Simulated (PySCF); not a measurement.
# C3H7O (SMILES C[C](C)O) at UHF/def2-TZVP (density fitting with cc-pvdz-jkfit)

What is the vertical ionisation energy of C3H7O at UHF/def2-TZVP (density fitting with cc-pvdz-jkfit)? The job is set up through a Python script.

The calculation is run with PySCF 2.14.0.

2 further runs of the same task are left out: 2 set aside as unsound or not needed.

**1. The structure to begin with**

C3H7O has 11 atoms, charge 0, and is taken as a doublet. SMILES: `C[C](C)O`. The shape is that of a GFN2-xTB optimisation. This is one conformer, not always the lowest.

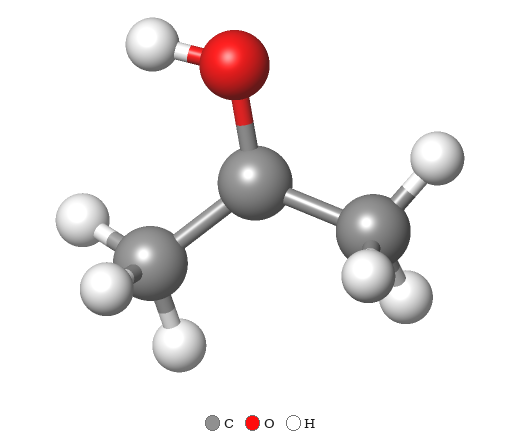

The structure, seen from a chosen angle (carbon grey, oxygen red, hydrogen white).

**2. A single-point energy at UHF/def2-TZVP (density fitting with cc-pvdz-jkfit)**

run.py

```python
from pyscf import gto, scf

molecule = gto.Mole()
molecule.atom = '''
C   -0.512240   0.840840  -0.814540
C   -0.222720  -0.319520   0.070520
C    0.776370  -0.221980   1.166150
O   -0.412620  -1.597650  -0.425390
H   -1.476560   0.723930  -1.312630
H   -0.535700   1.755520  -0.226960
H    0.249630   0.969330  -1.597200
H    0.506210   0.573110   1.860260
H    1.782700  -0.002090   0.787360
H    0.816500  -1.167200   1.700450
H   -0.971570  -1.554280  -1.208020
'''
molecule.max_memory = 1860
molecule.basis = 'def2-tzvp'
molecule.spin = 1
molecule.verbose = 3
molecule.build()

myscf = scf.UHF(molecule)
myscf = myscf.density_fit(auxbasis='cc-pvdz-jkfit')
myscf.conv_tol = 1e-10
myscf.kernel()
if not myscf.converged:
    myscf = myscf.newton().run(myscf.mo_coeff, myscf.mo_occ)

etot = myscf.e_tot
print(f'total energy: {etot:.8f} hartree')
```

On the command line:

```bash
$ OMP_NUM_THREADS=1 python run.py
```

What it wrote:

```text
converged SCF energy = -192.574508742898  <S^2> = 0.76339611  2S+1 = 2.0133515
total energy: -192.57450874 hartree
```

Run time: 4.2 s. Hardware: 1 thread of Intel Xeon Platinum 8259CL at 2.50GHz (Skylake/Cascade Lake), shared host; peak memory 0.25 GiB.

**3. The singlet cation**

calc.py

```python
from pyscf import gto

system = gto.M(
    atom='''
C     -0.967993     1.588957    -1.539258
C     -0.420880    -0.603805     0.133263
C      1.467127    -0.419481     2.203704
O     -0.779739    -3.019121    -0.803871
H     -2.790294     1.368029    -2.480511
H     -1.012326     3.317452    -0.428892
H      0.471732     1.831768    -3.018271
H      0.956598     1.083021     3.515382
H      3.368815    -0.003950     1.487895
H      1.542961    -2.205688     3.213385
H     -1.836001    -2.937164    -2.282827
''',
    verbose=3,
    unit='bohr',
    spin=0,
    charge=1,
    basis='def2-tzvp',
    max_memory=1860,
)

mf = system.RHF()
mf = mf.density_fit(auxbasis='cc-pvdz-jkfit')
mf.conv_tol = 1e-10
mf.kernel()
if not mf.converged:
    mf = mf.newton().run(mf.mo_coeff, mf.mo_occ)

e_tot = mf.e_tot
print('E(%s) = %.9f' % ('HF', e_tot))
```

On the command line:

```bash
$ OMP_NUM_THREADS=1 python calc.py
```

What it wrote:

```text
converged SCF energy = -192.340541256473
E(HF) = -192.340541256
```

Wall time 2.5 s (1 thread of Intel Xeon Platinum 8259CL at 2.50GHz (Skylake/Cascade Lake), shared host); peak memory 0.21 GiB.

**4. Outcome**

Level: UHF/def2-TZVP (density fitting with cc-pvdz-jkfit).

```
                                          quantity          value
                       doublet C3H7O: total energy  -192.57451 Eh
                      doublet C3H7O: dipole moment         1.65 D
 doublet C3H7O: HOMO energy (highest over α and β)       -8.13 eV
  doublet C3H7O: LUMO energy (lowest over α and β)        3.43 eV
                               doublet C3H7O: ⟨S²⟩          0.763
                      singlet cation: total energy  -192.34054 Eh
                       singlet cation: HOMO energy      -20.35 eV
                       singlet cation: LUMO energy       -4.62 eV
                     singlet cation: HOMO–LUMO gap       15.73 eV
vertical ionisation energy (to the singlet cation)       6.367 eV
```

In words: Removing an electron at fixed nuclei costs 6.37 eV (147 kcal/mol). Only the singlet of the ionised species was computed; a triplet could lie lower.
